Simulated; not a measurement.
Run report: Mg₃O, single-point calculation

System: Mg₃O (I4/mmm, 4 atoms in the cell).
Method: DFT, PBE, plane waves, PAW, no spin polarisation.

The structure was built on a prototype by a generator; it need not be a known phase. Figures and captions count atoms from 1; the log counts them from 0 in places.

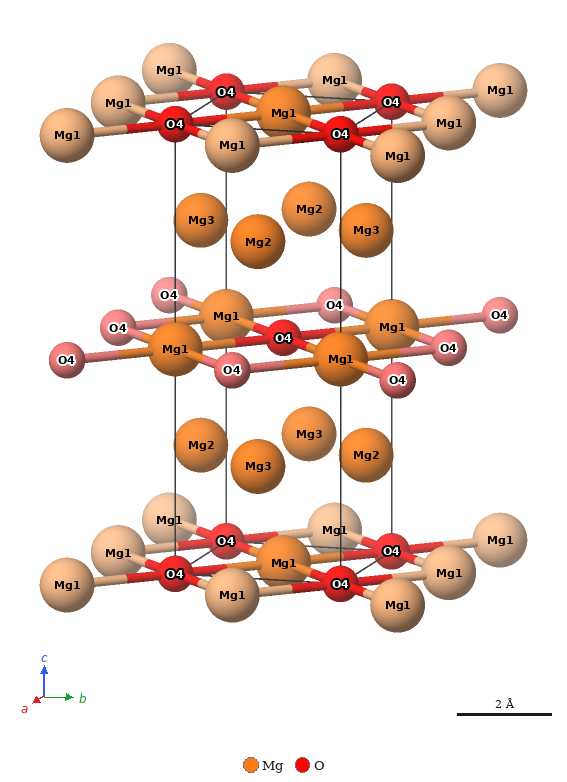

*The input geometry (ball-and-stick view of the cell 2 times as large as that of the calculation, set on its symmetry axes, seen slightly off an axis; neighbours outside the cell are drawn fainter; atoms are numbered from 1 in the order of the input).*

### Input
```yaml
crystal:
  lattice:
    - [-1.8520183514, 1.8520183514, 4.9098134101]
    - [1.8520183514, -1.8520183514, 4.9098134101]
    - [1.8520183514, 1.8520183514, -4.9098134101]
  atoms:
    - { symbol: Mg, position: [0.5, 0.5, 0.0] }
    - { symbol: Mg, position: [0.25, 0.75, 0.5] }
    - { symbol: Mg, position: [0.75, 0.25, 0.5] }
    - { symbol: O, position: [0.0, 0.0, 0.0] }
basis:
  ecutwfc: 420
kpoints:
  mp_grid: { grid: [16, 16, 16] }
hamiltonian:
  xc: pbe
scf:
  occupations: { method: gaussian, width: 0.1 }
  n_extra_bands: 16
output:
  forces: true
  eigenvalues: true
  stress: true
```

Machine: 1 thread of Intel Xeon @ 2.50GHz (Skylake/Cascade Lake), 192 GiB of memory available, shared host.

Launch command:
```bash
dft run input.yaml --threads 1 --pin off --max-ram 2560MiB --backend cpu --events-out ev --progress --plain --runs-dir out
```

### The program's output
```
basis.fft_grid_basis auto: the FFT boxes are laid along the combinations [[1, 0, 1], [0, 1, 1], [0, 0, 1]] of the cell's own vectors, 3.704, 3.704 and 5.565 Å long. The dense box has 25×25×40 points. Along the cell's own vectors, as sized, it would have 40×40×40, 2.56 times as many. Of the 16 symmetry operations that the crystal satisfies within crystal.symmetry.tolerance (time reversal apart; of a slab, those that keep its plane) the dense box along the cell's own vectors carries 16, and the one as laid loses 12 of those. basis.fft_grid_basis: typed keeps the cell's own vectors: state it where this run's energies or levels are differenced outside the engine with another run's, or held beside a run that keeps those vectors.
scf.n_extra_bands = 16 over 18 filled bands (N_el = 36.0): the run solves 34 bands
Engine: dft, x86_64-unknown-linux-gnu
Pseudopotentials: kind: paw
Pseudopotential: Mg, paw, valence charge 10, recommended cutoff 420 eV (normal), Mg.paw
Pseudopotential: O, paw, valence charge 6, recommended cutoff 420 eV (normal), O.paw
Functional definition: PBE
  parameter kappa = 0.804
  parameter beta = 0.06672455060314922
  exchange = pbe_x(kappa = kappa, mu = beta*pi^2/3)
  correlation = pbe_c(beta = beta)
Crystal: 4 atoms, lattice volume = 67.362 Å³
Basis set: ecut = 420 eV, 1333 PW (Γ), FFT grids on a1+a3, a2+a3, a3, exchange–correlation on 50×50×80 points (8 copies of the dense FFT grid, shifted against one another)
Bands: 34, of which v1, the nominal top of the filled ones, is band 18 counted from 1 (17 counted from 0)
Symmetry: 16 space group operations
Space group: I4/mmm (ITA 139), of the structure as read, at distance tolerance 4.1e-5 Å
k-points: 349 of 4096
Non-local potential: Mg, projectors of the file, l = 0: 3, l = 1: 2, l = 2: 1
Non-local potential: O, projectors of the file, l = 0: 2, l = 1: 2, l = 2: 1
PAW form: soft (Blöchl's): semilocal exchange-correlation on the pseudo side does not see the compensation charge
PAW one-centre angular grid: Mg, 110 points (default); XC on 64 Gauss nodes
PAW one-centre angular grid: O, 110 points (default); XC on 64 Gauss nodes
Initial density: superposition of atomic densities (neutral atoms: chi_scale 0, normalization atom), corrected by the library's trained network
Initial wavefunctions: pseudopotential atomic-orbital guess
Functional: x = pbe(κ = 0.804, μ = 0.2195149727645171), c = pbe(β = 0.06672455060314922)
SCF iter   1: F=—  HF=-6337.339706 eV  |F-HF|=—  |Δ(HF+E_count)|=         —  Δρ=2.86e-3  dr2=8.01e-3  ethr=1.77e-3  ⟨swp⟩=6.1  Hψ=53485  notcnv=0  defer=1930
preconditioner: auto → Kerker (q_TF=auto, 2.458 Å⁻¹)  [metal: Δε(μ)=0.031 eV  Ē_g=12.287 eV  σ=0.100 eV  W_gap=0.17  n_scr=14 (ndim 8)  ℏωp=14.3 eV  f_vac=0.000  D(μ)=0.34/eV (n_scr^D=0)]
SCF iter   2: F=—  HF=-6337.339162 eV  |F-HF|=—  |Δ(HF+E_count)|=   5.44e-4  Δρ=1.61e-3  dr2=1.86e-3  ethr=2.23e-5  ⟨swp⟩=1.8  Hψ=15409  notcnv=0  defer=2140
SCF iter   3: F=—  HF=-6337.339166 eV  |F-HF|=—  |Δ(HF+E_count)|=   4.13e-6  Δρ=7.32e-4  dr2=5.87e-4  ethr=5.17e-6  ⟨swp⟩=1.5  Hψ=8777  notcnv=0  defer=2140
SCF iter   4: F=—  HF=-6337.339127 eV  |F-HF|=—  |Δ(HF+E_count)|=   3.89e-5  Δρ=3.79e-4  dr2=1.53e-4  ethr=1.63e-6  ⟨swp⟩=1.0  Hψ=8517  notcnv=0  defer=2140
SCF iter   5: F=—  HF=-6337.339103 eV  |F-HF|=—  |Δ(HF+E_count)|=   2.40e-5  Δρ=1.40e-4  dr2=2.58e-5  ethr=4.24e-7  ⟨swp⟩=1.1  Hψ=8557  notcnv=0  defer=2140
SCF iter   6: F=—  HF=-6337.339107 eV  |F-HF|=—  |Δ(HF+E_count)|=   4.22e-6  Δρ=1.74e-5  dr2=5.20e-7  ethr=7.16e-8  ⟨swp⟩=1.8  Hψ=9055  notcnv=0  defer=2140
SCF iter   7: F=-6337.339107 eV  HF=-6337.339107 eV  |F-HF|=2.12e-8  |Δ(HF+E_count)|=   1.46e-7  Δρ=7.45e-6  dr2=4.62e-8  ethr=2.78e-10  ⟨swp⟩=10.8  Hψ=59508  notcnv=0
SCF 1 converged in 7 iterations: F = -6337.339107 eV  dr2 = 4.62e-8
  greatest PAW one-centre occupation: 1.000 electrons in one spin orbital (limit 2), on the Mg atom at site 2 (counted from 0), in its partial waves of l = 0
SCF converged after 7 iterations
Free energy (F): -6337.339107 eV
Harris-Foulkes:  -6337.339107 eV  (|F-HF|=2.12e-8)
Internal energy: -6337.337366 eV  (E = F + TS)
E sigma→0 (E₀):  -6337.338237 eV
Entropy (-TS):   -0.001741 eV (-0.435 meV/atom)
Fermi energy:    6.734653 eV
--- Per-component energies (eV) ---
  E_band       = -1053.129763
  E_kinetic    = 397.100936
  E_local      = -4961.697804  (includes V_loc(G=0)·N_el)
  E_nonlocal   = 335.131247
  E_hartree    = 1749.587669
  E_xc         = -159.842996
  E_vxc        = -205.135164  (∫ρ·V_xc dr)
  E_paw        = -1033.738363  (= ΣΔE_a)
  E_vpaw       = -117.704666  (= ΣTr[D̂ρ^β])
  E_aug_tail   = 0.002274  (compensation charges beyond the density's cutoff)
  E_ewald      = -2663.880329
  E_smearing   = -0.001741  (= −TS)
  E_closure    = 0.000000  (closes the sum)
  Σ components = -6337.339107   (vs F -6337.339107, Δ=0.00e0)
--- Forces (eV/Å), atoms counted from 1 ---
  atom   1  Mg     0.00000000     0.00000000     0.00000000
  atom   2  Mg    -0.00000000     0.00000000     0.00000000
  atom   3  Mg    -0.00000000     0.00000000     0.00000000
  atom   4  O     -0.00000000     0.00000000     0.00000000
  max |Σ_I F_I| component: 4.86e-17 eV/Å
--- Stress (GPa, compression-positive) ---
       -0.002712       0.000000       0.000000
        0.000000      -0.002712      -0.000000
        0.000000      -0.000000       0.004622
  P = ⅓ Tr σ = -0.0003 GPa (-0.003 kbar)
--- Band table (eV; the first three rows and the last of 349) ---
  k-point 0: bands = ["-69.5194", "-69.5082", "-69.4808", "-36.3058", "-36.3058", "-36.2884", "-36.2747", "-36.2747", "-36.2455", "-36.2388", "-36.1890", "-36.1890", "-10.2966", "0.5103", "3.0409", "4.2106", "4.2106", "7.5203", "8.0559", "10.1207", "10.1207", "11.7658", "12.0722", "13.9689", "14.1801", "14.1801", "17.2889", "17.5082", "21.1153", "21.1153", "21.8777", "21.9697", "21.9697", "22.8771"]
  k-point 1: bands = ["-69.5194", "-69.5077", "-69.4813", "-36.3067", "-36.3010", "-36.2875", "-36.2749", "-36.2748", "-36.2456", "-36.2391", "-36.1941", "-36.1886", "-10.2874", "0.5611", "3.0819", "4.1513", "4.1775", "7.3358", "8.2231", "9.8113", "9.9945", "11.9038", "12.2446", "13.6616", "14.3755", "14.5602", "16.8903", "17.9786", "20.9855", "21.0247", "21.4251", "21.8405", "21.9489", "22.4206"]
  k-point 2: bands = ["-69.5193", "-69.5062", "-69.4828", "-36.3091", "-36.2872", "-36.2851", "-36.2757", "-36.2750", "-36.2458", "-36.2401", "-36.2087", "-36.1874", "-10.2617", "0.7104", "3.1977", "3.9877", "4.1192", "6.9044", "8.6718", "9.1391", "9.8363", "11.5989", "12.5876", "13.3462", "15.3170", "15.4815", "15.9030", "18.8220", "20.1370", "20.7215", "20.7673", "21.5434", "21.7203", "22.2258"]
  k-point 348: bands = ["-69.5189", "-69.5087", "-69.4808", "-36.3073", "-36.3073", "-36.2730", "-36.2730", "-36.2675", "-36.2666", "-36.2388", "-36.1892", "-36.1892", "-10.2785", "0.1142", "3.9991", "4.1551", "4.1551", "5.4543", "10.4666", "10.4666", "10.6426", "11.2752", "13.3674", "13.9945", "14.6132", "14.6132", "16.2198", "17.7363", "17.7363", "17.7390", "19.5275", "19.9083", "20.9374", "21.3023"]
```

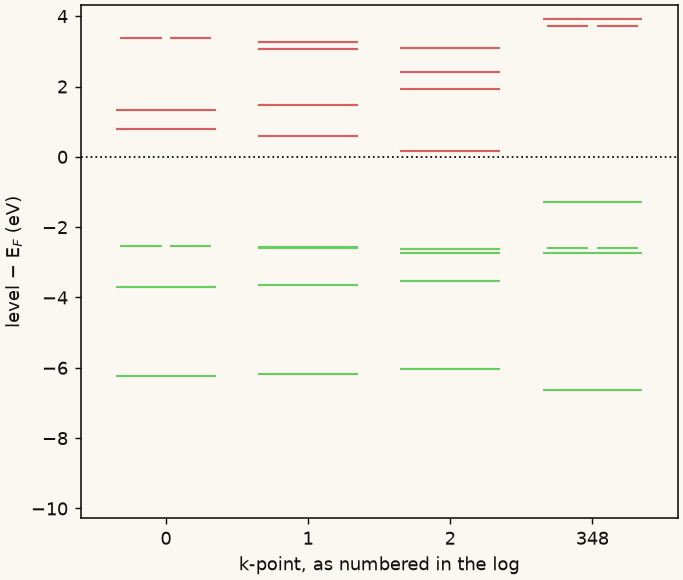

*Kohn–Sham levels near the Fermi level (dotted) at the few k-points that the log prints; levels within 0.02 eV of each other stand side by side.*

The system is metallic on the full mesh.

### Results in brief

- outcome: converged
- space group (tolerance 0.01 Å): I4/mmm (139)
- electrons treated: 36
- free energy: −6337.3391 eV
- Fermi energy: 6.735 eV
- gap on the k-point mesh: none (metallic)
- pressure: 0.00 GPa
- largest force (length of the vector): under 0.001 eV/Å
- wall time: 35 s
- peak memory: 0.8 GiB

Settings chosen away from the usual ones: scf.n_extra_bands set to 16.
